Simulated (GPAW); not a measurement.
## SnS2 (2H monolayer): sheet polarisability

Aim: the sheet polarisability of SnS2 (2H monolayer), with and without local fields.

Program: GPAW 26.7.0. Level of theory: PBE and many-body steps on it, plane waves. Results are calculated unless marked as measured.

### Step 1. The structure

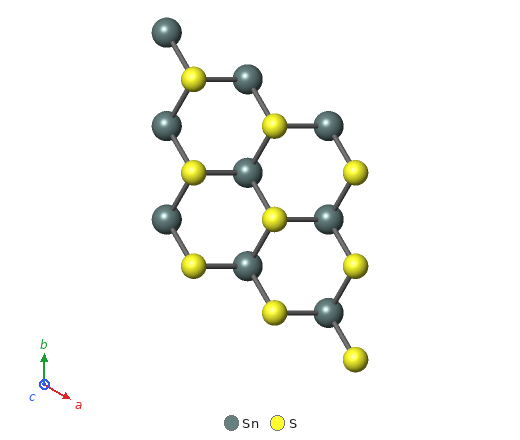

Start, viewed from above; tin teal, sulfur yellow. 3×3×1 cells are drawn.

The cell holds 3 atoms: 1 Sn and 2 S. Its edges and angles: a = 3.609 Å, b = 3.609 Å, c = 14.200 Å, α = 90.0°, β = 90.0°, γ = 120.0°. Vacuum lies along c.

Coordinates:

```xyz
3
Lattice="3.6087 0.0000 0.0000 -1.8043 3.1252 0.0000 0.0000 0.0000 14.2000" Properties=species:S:1:pos:R:3
Sn    0.0000    2.0835    7.1000
S     1.8043    1.0417    8.7142
S     1.8043    1.0417    5.4858
```

The structure was relaxed with PBE. The runs that relaxed it are not among those shown.

### Step 2. Empty states on the mesh, 15×15×1 mesh, 212 bands

This step: GPAW 26.7.0; DFT, PBE, plane waves, PAW.

The sums over transitions need many empty states on a uniform mesh; this step solves for them.

The input, run.py:

```python
import json
import numpy as np
from gpaw.mpi import world
from gpaw import GPAW

calc = GPAW('gs.gpw').fixed_density(kpts={'size': (15, 15, 1), 'gamma': True},
    nbands=247,
    convergence={'bands': 212},
    txt='nscf.txt')
calc.write('full.gpw', mode='all')
res = {}
kpts = calc.get_ibz_k_points()
res['kpts'] = kpts
res['eigenvalues'] = [calc.get_eigenvalues(kpt=k) for k in range(len(kpts))]
res['n_electrons'] = calc.get_number_of_electrons()

if world.rank == 0:
    with open('result.json', 'w') as f:
        json.dump(res, f, default=lambda x: x.tolist())
```

Launch:

```sh
$ mpirun -n 4 gpaw python run.py
```

Numbers of over 12 decimals in the logs are rounded to 6 here.

The log of the run:

```text
Diagonalizing LCAO Hamiltonian
Converting LCAO to pw mode
convergence criteria:
- Maximum integral of absolute [eigenst]ate change: 4e-08 eV^2 / valence electron
maximum number of iterations: 100

SCF iterations
|iter     |     time |      energy | eigst |  dens |
|iter:   1|  |             | +4.37 |       |
|iter:   2|  |             | +3.19 |       |
|iter:   3|  |             | +2.08 |       |
[...]
|iter:  14|  |             | -6.59 |       |
|iter:  15|  |             | -7.10 |       |
|iter:  16|  |             | -7.49c|       |
SCF steps: 16
  __  _  _
 | _ |_)|_||  |
 |__||  | ||/\| - 26.7.0

Input parameters:
  mode=PW(ecut=450.000000),
  convergence={'bands': 212},
  gpts=array([18, 18, 70]),
  kpts=MonkhorstPack(size=(15, 15, 1), gamma=True),
  maxiter=100,
  nbands=247,
  occupations=Occupations(name='fermi-dirac', width=0.001, fixmagmom=False),
  parallel={},
  xc=XC(name='PBE')
# Writing to full.gpw (mode='all')
  [... matrices ...]

timing:  # [seconds]
  Total: 0.115  # ━━━━━━━━━━━━━━━━━━━━━━━━━━━━━━━━━━━━━━━━━━━━━━━━━━━━━━━━━━━
```

It took 4 min on 4 MPI ranks of Arm Neoverse V1, shared host; peak memory 1.3 GiB; 16 min of CPU time.

This step gave:

| Quantity | Value |
| --- | --- |
| gap | 0.8222 eV |
| k of the valence top | 0, 0, 0 |
| k of the conduction bottom | 0.4667, 0, 0 |
| least direct gap | 1.116 eV |
| k points computed | 27 |
| lowest point of the top converged band, above the valence top | 65.1687 eV |

On this mesh the gap is 0.822 eV.

### Step 3. RPA response

The response function is computed on a frequency grid, with local fields up to the given cutoff.

This step: linear response, RPA, on PBE, plane waves, PAW.

The input, run.py:

```python
import json
import numpy as np
from gpaw.mpi import world
from gpaw.response.df import DielectricFunction

df = DielectricFunction('full.gpw',
    ecut=50,
    nbands=212,
    eta=0.2,
    frequencies={'type': 'nonlinear', 'domega0': 0.05, 'omega2': 10.0},
    intraband=False,
    truncation='2D',
    txt='df.txt')
res = {'optical': {}, 'eels': []}
for d in 'x':
    y0, y = df.get_polarizability(direction=d, xc='RPA', filename=None)
    res['optical'][d] = [y0.real, y0.imag, y.real, y.imag]
res['w'] = df.get_frequencies()
for q_c in [[0.0666666667, 0, 0], [0.2, 0, 0], [0.4666666667, 0, 0], [0.8, 0, 0], [1.2, 0, 0]]:
    res['eels'].append(df.get_eels_spectrum(q_c=q_c, xc='RPA', filename=None))

if world.rank == 0:
    with open('result.json', 'w') as f:
        json.dump(res, f, default=lambda x: x.tolist())
```

Launch:

```sh
$ mpirun -n 4 gpaw python run.py
```

The log of the run:

```text
Using integrator: PointIntegrator
NonLinearFrequencyDescriptor(from 0.000 to 90.317 eV, 382 points)
Nonperiodic BCs:  [False False  True]
Using integrator: PointIntegrator
NonLinearFrequencyDescriptor(from 0.000 to 90.317 eV, 382 points)
Nonperiodic BCs:  [False False  True]

Calculating chi0 body with:
    Ground state adapter containing:
    Number of spins: 1
    Number of kpoints: 225
    Number of irreducible kpoints: 27
    Number of completely occupied states: 13
    Number of partially occupied states: 13
    Occupied states memory: 4.498901 M / cpu

    Linear response parametrization:
    q_c: [0.0, 0.0, 0.0]
    Number of frequency points: 382
    Planewave cutoff: 50.0
    Number of bands: 212
    Number of planewaves: 125
    Broadening (eta): 0.2
    comm.size: 4
    kncomm.size: 4
    blockcomm.size: 1

    Memory estimate of potentially large arrays:
        chi0_wGG: 91.075897 M / cpu
Integrating chi0 body.

Symmetries of q_c:
    Direct symmetries (Uq -> q): 12
    Indirect symmetries (TUq -> q): 12
In total 24 allowed symmetries.

  [... matrices ...]
27 groups of equivalent kpoints. 88.0% reduction.

Integral kind: spectral function

Calculating chi0 optical extensions with:
    Ground state adapter containing:
    Number of spins: 1
    Number of kpoints: 225
    Number of irreducible kpoints: 27
    Number of completely occupied states: 13
    Number of partially occupied states: 13
    Occupied states memory: 4.498901 M / cpu

    Linear response parametrization:
    Number of frequency points: 382
    Planewave cutoff: 50.0
    Number of bands: 212
    Number of planewaves: 125
    Broadening (eta): 0.2
Integrating chi0 head and wings.

Symmetries of q_c:
    Direct symmetries (Uq -> q): 12
    Indirect symmetries (TUq -> q): 12
In total 24 allowed symmetries.

  [... matrices ...]
27 groups of equivalent kpoints. 88.0% reduction.

Integral kind: spectral function wings

Calculating chi0 body with:
    Ground state adapter containing:
    Number of spins: 1
    Number of kpoints: 225
    Number of irreducible kpoints: 27
    Number of completely occupied states: 13
    Number of partially occupied states: 13
    Occupied states memory: 4.498901 M / cpu

    Linear response parametrization:
    q_c: [0.0666666667, 0.0, 0.0]
    Number of frequency points: 382
    Planewave cutoff: 50.0
    Number of bands: 212
    Number of planewaves: 123
    Broadening (eta): 0.2
    comm.size: 4
    kncomm.size: 4
    blockcomm.size: 1

    Memory estimate of potentially large arrays:
        chi0_wGG: 88.184784 M / cpu
Integrating chi0 body.

Symmetries of q_c:
    Direct symmetries (Uq -> q): 4
    Indirect symmetries (TUq -> q): 0
In total 4 allowed symmetries.

  [... matrices ...]
120 groups of equivalent kpoints. 46.666667% reduction.

Integral kind: spectral function

[... 4 further calls ...]
```

Run time: 3.3 min. Hardware: 4 MPI ranks; peak memory 2.3 GiB; 13 min of CPU time.

This step gave:

- static polarisability of the sheet (Å): 3.562
- the same without local fields: 4.100

The static value is 3.56.

The Im polarisability of the sheet has structure finer than the step of the table below, so its rows give means over 2 eV, whole bins alone (the curve runs from 0 to 39.8 eV). Peaks (eV: height): xx, no local fields 3.4: 5.93, 5.4: 7.13; xx, local fields 3.4: 5.12, 6.0: 5.65.

RPA, broadening 0.2 eV. The Im polarisability of the sheet by photon energy; means over each step:

| photon energy (eV) | xx, no local fields (Å) | xx, local fields (Å) |
| --- | --- | --- |
| 2 | 1.43 | 1.29 |
| 4 | 4.01 | 3.33 |
| 6 | 5.78 | 4.86 |
| 8 | 1.64 | 1.49 |
| 10 | 1.47 | 1.17 |
| 12 | 0.860 | 0.794 |
| 14 | 0.445 | 0.504 |
| 16 | 0.234 | 0.331 |
| 18 | 0.144 | 0.234 |
| 20 | 0.0849 | 0.178 |
| 22 | 0.0572 | 0.136 |
| 24 | 0.0603 | 0.117 |
| 26 | 0.0851 | 0.121 |
| 28 | 0.0688 | 0.101 |
| 30 | 0.0419 | 0.0678 |
| 32 | 0.0325 | 0.0524 |
| 34 | 0.0260 | 0.0314 |
| 36 | 0.0294 | 0.0294 |
| 38 | 0.0275 | 0.0259 |

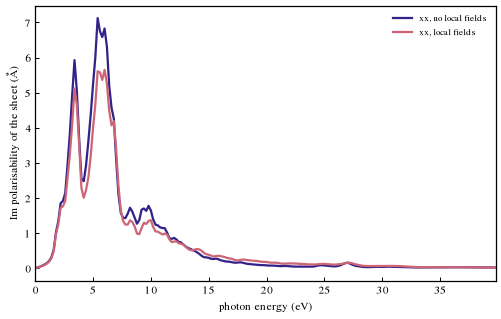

Im polarisability of the sheet against photon energy.

### Step 4. RPA response, local-field cutoff (15×15×1 mesh, 212 bands, screening to 100 eV, broadening 0.2 eV)

Edit run.py of step 3 so:

```diff
@@ -6,3 +6,3 @@
 df = DielectricFunction('full.gpw',
-    ecut=50,
+    ecut=100,
     nbands=212,
@@ -18,3 +18,3 @@
 res['w'] = df.get_frequencies()
-for q_c in [[0.0666666667, 0, 0], [0.2, 0, 0], [0.4666666667, 0, 0], [0.8, 0, 0], [1.2, 0, 0]]:
+for q_c in [[0.4666666667, 0, 0]]:
     res['eels'].append(df.get_eels_spectrum(q_c=q_c, xc='RPA', filename=None))
```

Launch:

```sh
$ mpirun -n 4 gpaw python run.py
```

The log of the run:

```text
Using integrator: PointIntegrator
NonLinearFrequencyDescriptor(from 0.000 to 90.317 eV, 382 points)
Nonperiodic BCs:  [False False  True]
Using integrator: PointIntegrator
NonLinearFrequencyDescriptor(from 0.000 to 90.317 eV, 382 points)
Nonperiodic BCs:  [False False  True]

Calculating chi0 body with:
    Ground state adapter containing:
    Number of spins: 1
    Number of kpoints: 225
    Number of irreducible kpoints: 27
    Number of completely occupied states: 13
    Number of partially occupied states: 13
    Occupied states memory: 4.498901 M / cpu

    Linear response parametrization:
    q_c: [0.0, 0.0, 0.0]
    Number of frequency points: 382
    Planewave cutoff: 100.0
    Number of bands: 212
    Number of planewaves: 341
    Broadening (eta): 0.2
    comm.size: 4
    kncomm.size: 4
    blockcomm.size: 1

    Memory estimate of potentially large arrays:
        chi0_wGG: 677.785370 M / cpu
Integrating chi0 body.

Symmetries of q_c:
    Direct symmetries (Uq -> q): 12
    Indirect symmetries (TUq -> q): 12
In total 24 allowed symmetries.

  [... matrices ...]
27 groups of equivalent kpoints. 88.0% reduction.

Integral kind: spectral function

Calculating chi0 optical extensions with:
    Ground state adapter containing:
    Number of spins: 1
    Number of kpoints: 225
    Number of irreducible kpoints: 27
    Number of completely occupied states: 13
    Number of partially occupied states: 13
    Occupied states memory: 4.498901 M / cpu

    Linear response parametrization:
    Number of frequency points: 382
    Planewave cutoff: 100.0
    Number of bands: 212
    Number of planewaves: 341
    Broadening (eta): 0.2
Integrating chi0 head and wings.

Symmetries of q_c:
    Direct symmetries (Uq -> q): 12
    Indirect symmetries (TUq -> q): 12
In total 24 allowed symmetries.

  [... matrices ...]
27 groups of equivalent kpoints. 88.0% reduction.

Integral kind: spectral function wings

Calculating chi0 body with:
    Ground state adapter containing:
    Number of spins: 1
    Number of kpoints: 225
    Number of irreducible kpoints: 27
    Number of completely occupied states: 13
    Number of partially occupied states: 13
    Occupied states memory: 4.498901 M / cpu

    Linear response parametrization:
    q_c: [0.4666666667, 0.0, 0.0]
    Number of frequency points: 382
    Planewave cutoff: 100.0
    Number of bands: 212
    Number of planewaves: 366
    Broadening (eta): 0.2
    comm.size: 4
    kncomm.size: 4
    blockcomm.size: 1

    Memory estimate of potentially large arrays:
        chi0_wGG: 780.810425 M / cpu
Integrating chi0 body.

Symmetries of q_c:
    Direct symmetries (Uq -> q): 4
    Indirect symmetries (TUq -> q): 0
In total 4 allowed symmetries.

  [... matrices ...]
120 groups of equivalent kpoints. 46.666667% reduction.

Integral kind: spectral function
```

Run time: 93 s. Hardware: 4 MPI ranks; peak memory 9 GiB; 6.2 min of CPU time.

This step gave:

- static polarisability of the sheet (Å): 3.486
- the same without local fields: 4.100

The static value is 3.49.

### Step 5. RPA response, fewer bands (15×15×1 mesh, 15 bands, screening to 50 eV, broadening 0.2 eV)

Edit run.py of step 4 so:

```diff
@@ -6,4 +6,4 @@
 df = DielectricFunction('full.gpw',
-    ecut=100,
-    nbands=212,
+    ecut=50,
+    nbands=15,
     eta=0.2,
@@ -18,3 +18,3 @@
 res['w'] = df.get_frequencies()
-for q_c in [[0.4666666667, 0, 0]]:
+for q_c in []:
     res['eels'].append(df.get_eels_spectrum(q_c=q_c, xc='RPA', filename=None))
```

Launch:

```sh
$ mpirun -n 4 gpaw python run.py
```

The log of the run:

```text
Using integrator: PointIntegrator
NonLinearFrequencyDescriptor(from 0.000 to 26.355 eV, 253 points)
Nonperiodic BCs:  [False False  True]
Using integrator: PointIntegrator
NonLinearFrequencyDescriptor(from 0.000 to 26.355 eV, 253 points)
Nonperiodic BCs:  [False False  True]

Calculating chi0 body with:
    Ground state adapter containing:
    Number of spins: 1
    Number of kpoints: 225
    Number of irreducible kpoints: 27
    Number of completely occupied states: 13
    Number of partially occupied states: 13
    Occupied states memory: 4.498901 M / cpu

    Linear response parametrization:
    q_c: [0.0, 0.0, 0.0]
    Number of frequency points: 253
    Planewave cutoff: 50.0
    Number of bands: 15
    Number of planewaves: 125
    Broadening (eta): 0.2
    comm.size: 4
    kncomm.size: 4
    blockcomm.size: 1

    Memory estimate of potentially large arrays:
        chi0_wGG: 60.319901 M / cpu
Integrating chi0 body.

Symmetries of q_c:
    Direct symmetries (Uq -> q): 12
    Indirect symmetries (TUq -> q): 12
In total 24 allowed symmetries.

  [... matrices ...]
27 groups of equivalent kpoints. 88.0% reduction.

Integral kind: spectral function

Calculating chi0 optical extensions with:
    Ground state adapter containing:
    Number of spins: 1
    Number of kpoints: 225
    Number of irreducible kpoints: 27
    Number of completely occupied states: 13
    Number of partially occupied states: 13
    Occupied states memory: 4.498901 M / cpu

    Linear response parametrization:
    Number of frequency points: 253
    Planewave cutoff: 50.0
    Number of bands: 15
    Number of planewaves: 125
    Broadening (eta): 0.2
Integrating chi0 head and wings.

Symmetries of q_c:
    Direct symmetries (Uq -> q): 12
    Indirect symmetries (TUq -> q): 12
In total 24 allowed symmetries.

  [... matrices ...]
27 groups of equivalent kpoints. 88.0% reduction.

Integral kind: spectral function wings
```

The job ended after 5 s (4 MPI ranks; peak memory 1.4 GiB).

This step gave:

```yaml
static_polarisability_of_the_sheet_a: 2.594
the_same_without_local_fields: 2.799
```

### Step 6. RPA response, scissors (15×15×1 mesh, 212 bands, screening to 50 eV, broadening 0.2 eV)

Edit run.py of step 5 so:

```diff
@@ -7,3 +7,3 @@
     ecut=50,
-    nbands=15,
+    nbands=212,
     eta=0.2,
@@ -12,2 +12,3 @@
     truncation='2D',
+    eshift=1.5,
     txt='df.txt')
```

Launch:

```sh
$ mpirun -n 4 gpaw python run.py
```

The log of the run:

```text
Using integrator: PointIntegrator
NonLinearFrequencyDescriptor(from 0.000 to 90.317 eV, 382 points)
Nonperiodic BCs:  [False False  True]
Using integrator: PointIntegrator
NonLinearFrequencyDescriptor(from 0.000 to 90.317 eV, 382 points)
Nonperiodic BCs:  [False False  True]

Calculating chi0 body with:
    Ground state adapter containing:
    Number of spins: 1
    Number of kpoints: 225
    Number of irreducible kpoints: 27
    Number of completely occupied states: 13
    Number of partially occupied states: 13
    Occupied states memory: 4.498901 M / cpu

[...]
Ground state adapter containing:
    Number of spins: 1
    Number of kpoints: 225
    Number of irreducible kpoints: 27
    Number of completely occupied states: 13
    Number of partially occupied states: 13
    Occupied states memory: 4.498901 M / cpu

    Linear response parametrization:
    Number of frequency points: 382
    Planewave cutoff: 50.0
    Number of bands: 212
    Number of planewaves: 125
    Broadening (eta): 0.2
Integrating chi0 head and wings.

Symmetries of q_c:
    Direct symmetries (Uq -> q): 12
    Indirect symmetries (TUq -> q): 12
In total 24 allowed symmetries.

  [... matrices ...]
27 groups of equivalent kpoints. 88.0% reduction.

Integral kind: spectral function wings
```

Wall time 22 s (4 MPI ranks); peak memory 2.1 GiB.

Numbers from this step:

```yaml
static_polarisability_of_the_sheet_a: 2.696
the_same_without_local_fields: 3.071
```

The static value is 2.70.

### Step 7. RPA response, no empty band (15×15×1 mesh, 13 bands, screening to 30 eV, broadening 0.2 eV)

Edit run.py of step 6 so:

```diff
@@ -6,4 +6,4 @@
 df = DielectricFunction('full.gpw',
-    ecut=50,
-    nbands=212,
+    ecut=30,
+    nbands=13,
     eta=0.2,
@@ -12,3 +12,2 @@
     truncation='2D',
-    eshift=1.5,
     txt='df.txt')
```

Launch:

```sh
$ mpirun -n 4 gpaw python run.py
```

The log of the run:

```text
Using integrator: PointIntegrator
NonLinearFrequencyDescriptor(from 0.000 to 21.599 eV, 229 points)
Nonperiodic BCs:  [False False  True]
Using integrator: PointIntegrator
NonLinearFrequencyDescriptor(from 0.000 to 21.599 eV, 229 points)
Nonperiodic BCs:  [False False  True]

Calculating chi0 body with:
    Ground state adapter containing:
    Number of spins: 1
    Number of kpoints: 225
    Number of irreducible kpoints: 27
    Number of completely occupied states: 13
    Number of partially occupied states: 13
    Occupied states memory: 4.498901 M / cpu

[...]
Ground state adapter containing:
    Number of spins: 1
    Number of kpoints: 225
    Number of irreducible kpoints: 27
    Number of completely occupied states: 13
    Number of partially occupied states: 13
    Occupied states memory: 4.498901 M / cpu

    Linear response parametrization:
    Number of frequency points: 229
    Planewave cutoff: 30.0
    Number of bands: 13
    Number of planewaves: 67
    Broadening (eta): 0.2
Integrating chi0 head and wings.

Symmetries of q_c:
    Direct symmetries (Uq -> q): 12
    Indirect symmetries (TUq -> q): 12
In total 24 allowed symmetries.

  [... matrices ...]
27 groups of equivalent kpoints. 88.0% reduction.

Integral kind: spectral function wings
```

The job ended after 3.9 s (4 MPI ranks; peak memory 0.51 GiB; 15 s of CPU time).

Numbers from this step:

```yaml
static_polarisability_of_the_sheet_a: 0
the_same_without_local_fields: 0
```

The run ended normally, though the input holds a fault or crude settings.

The fault put into this input: no empty band.

### Step 8. The runs together

Times are wall times on 4 MPI ranks of Arm Neoverse V1, shared host, good to a factor of about two.

The polarisability of a sheet is α = (ε − 1) L / 4π, with L the height of the cell, and does not depend on L.

| run | static polarisability (Å) | without local fields | time |
| --- | --- | --- | --- |
| RPA response | 3.56 | 4.10 | 3.3 min |
| RPA response, local-field cutoff (15×15×1 mesh, 212 bands, screening to 100 eV, broadening 0.2 eV) | 3.49 | 4.10 | 93 s |
| RPA response, fewer bands (15×15×1 mesh, 15 bands, screening to 50 eV, broadening 0.2 eV) | 2.59 | 2.80 | 5 s |
| RPA response, scissors (15×15×1 mesh, 212 bands, screening to 50 eV, broadening 0.2 eV) | 2.70 | 3.07 | 22 s |

### Step 9. Summary of results

| Property | Result |
| --- | --- |
| RPA response | static polarisability (Å) 3.56 |
| RPA response, local-field cutoff (15×15×1 mesh, 212 bands, screening to 100 eV, broadening 0.2 eV) | static polarisability (Å) 3.49 |
| RPA response, fewer bands (15×15×1 mesh, 15 bands, screening to 50 eV, broadening 0.2 eV) | static polarisability (Å) 2.59 |
| RPA response, scissors (15×15×1 mesh, 212 bands, screening to 50 eV, broadening 0.2 eV) | static polarisability (Å) 2.70 |

What this shows: In the optical limit the electronic static polarisability (Å) is 3.56, against 4.10 without local fields. RPA response, local-field cutoff (15×15×1 mesh, 212 bands, screening to 100 eV, broadening 0.2 eV): static polarisability (Å) = 3.49. RPA response, fewer bands (15×15×1 mesh, 15 bands, screening to 50 eV, broadening 0.2 eV): static polarisability (Å) = 2.59. RPA response, scissors (15×15×1 mesh, 212 bands, screening to 50 eV, broadening 0.2 eV): static polarisability (Å) = 2.70. ε(0) converges slowly with a Γ-centred mesh, and this one is not shown settled. Unless a shift is named, the levels are those of the density functional, and only a kernel with a long-range part can bind an exciton.

[Paths, hosts, dates, memory and timing lines, banners, echoed tables and standing remarks are left out of the program output.]

[Logs are printed without paths, hosts, clocks, repeated set-up lines and the standing remarks that a program may print on its own settings, such as how far it seeks lower states.]

[Runs of the session that timed out or met a known fault of the program may be left out.]

[Hosts, paths, dates, database ids (printed as entryN), source tags and the programs' standing remarks are cut or masked in the printed files.]
